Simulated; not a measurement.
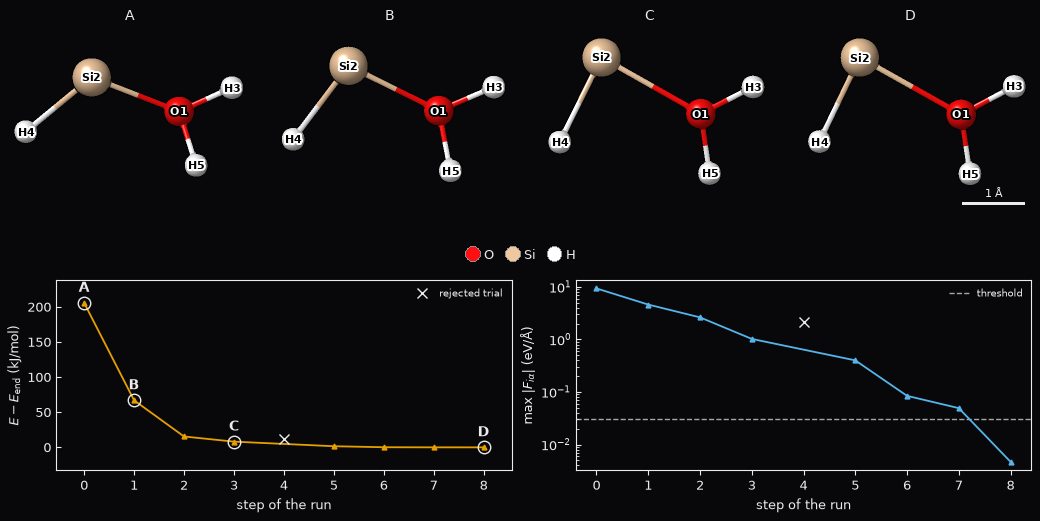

Frames of a relaxation of SiH3O (charge +1), marked on the history of the run. The picture is a ball-and-stick view, seen face on.

Computed with RKS PBE-D4/def2-SVP.

The input:
```yaml
crystal:
  periodic: [false, false, false]
  atoms:
    - {symbol: O, position_ang: [0.312455, -0.929070, 0.485457]}
    - {symbol: Si, position_ang: [-0.278831, 0.300349, -0.283331]}
    - {symbol: H, position_ang: [1.090860, -0.985564, 1.054603]}
    - {symbol: H, position_ang: [-1.486930, -0.007529, -1.054029]}
    - {symbol: H, position_ang: [-0.226742, -1.476241, 1.077716]}
basis:
  gaussian: {orbitals: def2-SVP}
total_charge: 1
hamiltonian: {xc: pbe, dispersion: d4}
relax: {f_tol: 0.03, max_steps: 250}
```

Run as
```bash
dft run in.yaml --threads 2 --pin off --events-out ev --progress --plain --max-ram 4352MiB
```

Describe the path.

Over 7 accepted moves (8 points after the start) the energy falls by 205.7 kJ/mol. Largest force component: 9.4 eV/Å at the start, 0.0047 eV/Å at the end. The line search rejected the trial step at point 4 of the run, counted from 0. Si2 moves most after the best rigid fit: 0.41 Å. Largest moves by element: Si 0.41 Å, H 0.30 Å, O 0.17 Å. Near-neighbour distances that change, for instance: O1–Si2 1.566 → 1.906 Å, Si2–H4 1.466 → 1.536 Å, O1–H3 0.966 → 0.986 Å. Among the angles between lasting bonds that change: O1–Si2–H4 113.9° → 86.5°, H3–O1–H5 93.2° → 109.7°, Si2–O1–H3 129.8° → 122.8°. From step 0 to 1: Si2 moves most (0.20 Å), energy −138.8 kJ/mol. From step 1 to 3: Si2 moves most (0.32 Å), energy −58.8 kJ/mol. From step 3 to 8: H3 moves most (0.17 Å), energy −8.13 kJ/mol.

```
step  E − E(0), kJ/mol  largest force component, eV/Å      note
   0              0.00                         9.3780          
   1           -138.77                         4.6163          
   2           -190.29                         2.6363          
   3           -197.61                         1.0251          
   4           -194.32                         2.1788  rejected
   5           -204.16                         0.4002          
   6           -205.58                         0.0845          
   7           -205.74                         0.0493          
   8           -205.75                         0.0047
```

Time and hardware: the run behind this (5 atoms in its input) took 3.7 s (wall time) on 2 threads of Arm Neoverse V2. The host was shared, so the time is rough. The program was a development build.
